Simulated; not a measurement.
**CHFSi (SMILES FC=[Si]): density, localisation and related maps**

Input file:

```
crystal:
  periodic: [false, false, false]
  atoms:
    - {symbol: C, position_ang: [0.391188, -0.259949, 0.199009]}
    - {symbol: F, position_ang: [0.170773, 0.040029, 1.501393]}
    - {symbol: Si, position_ang: [1.075149, 0.664002, -1.106149]}
    - {symbol: H, position_ang: [0.065281, -1.280341, -0.034893]}
basis:
  gaussian:
    orbitals: def2-TZVPD
output:
  forces: true
  orbitals: {seedname: orbitals}
hamiltonian:
  xc: pbe0
```

Run with:

```sh
dft run input.yaml --threads 1 --pin off --max-ram 2610MiB --events-out events.jsonl --progress --plain --runs-dir runs
```

Geometry: B3LYP-D4/def2-TZVP.

All numbers below come from isolated molecule in a Gaussian basis; Kohn-Sham density functional theory, functional PBE0.

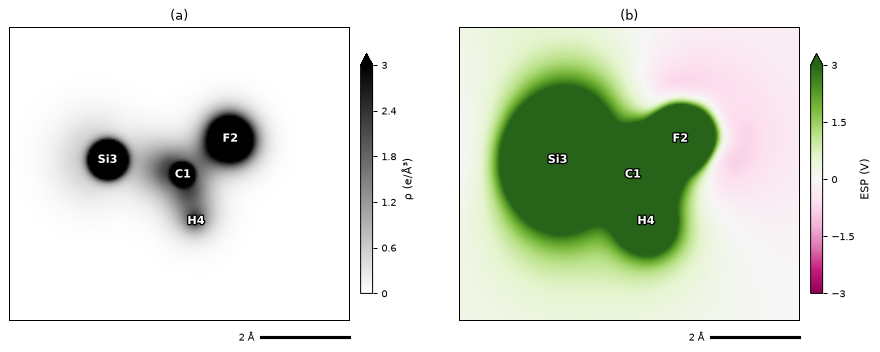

Figure 1. (a) total electron density; (b) electrostatic potential on the molecular plane.

### Describe what can be read from this map.

- The plane passes through C, F, Si and H nuclei.
- C–F (1.35 Å): ρ at the midpoint is about 2.2 e/Å³, with its minimum of 1.7 e/Å³ about 0.5 Å from C.
- C–Si (1.74 Å): the density is about 1.1 e/Å³ at the midpoint.
- C–H (1.10 Å): the density is about 2 e/Å³ at the midpoint.
- In this plane, outside the dense part of the molecule, the potential is most negative (−0.8 V) near F2.

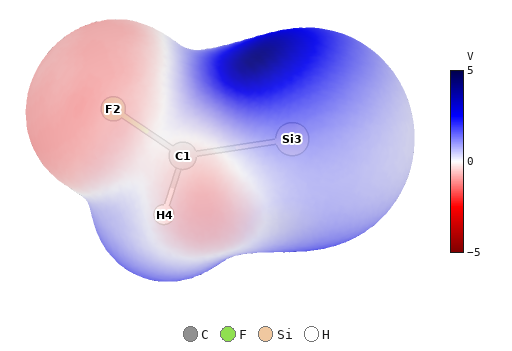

Figure 2. The electrostatic potential painted on the density surface at 0.004 e/bohr³, seen at a tilt; red is negative and blue positive.

### Describe the electrostatic potential map.

The most negative region (about −0.8 V) lies over F2, the most positive (about +4.1 V) over Si3.

### How polar is the molecule by this calculation?

Its dipole moment is 1.26 D.

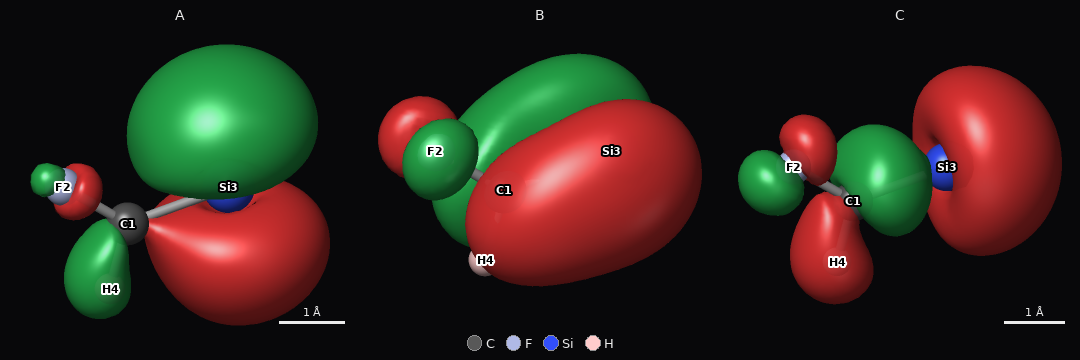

Figure 3. Three frontier orbitals at ±0.1 Å⁻³ᐟ² (green and red are the two phases), in no order.

### Order the three orbitals by energy and name them.

C is the HOMO−1 (−8.04 eV). It lies mainly on Si3 (about 65 %), C1 (about 20 %) and F2 (about 10 %); it is symmetric in the molecular plane (an in-plane orbital: σ, lone-pair or in-plane π type). B is the HOMO (−6.44 eV). It lies mainly on Si3 (about 45 %), C1 (about 40 %) and F2 (about 10 %); it changes sign across the molecular plane (π type); π-bonding across C1–Si3. A is the LUMO (−3.23 eV). Its weight (Hirshfeld) is mainly on Si3 (about 85 %) and C1 (about 10 %); it is symmetric in the molecular plane (an in-plane orbital: σ, lone-pair or in-plane π type).

### What is the HOMO–LUMO gap?

3.21 eV between the orbital energies.

Cost: the run behind this (4 atoms in its input) took 6 s (wall time) on one thread of Intel Xeon at 2.5 GHz (Skylake/Cascade Lake). The host was shared, and the program was a development build.
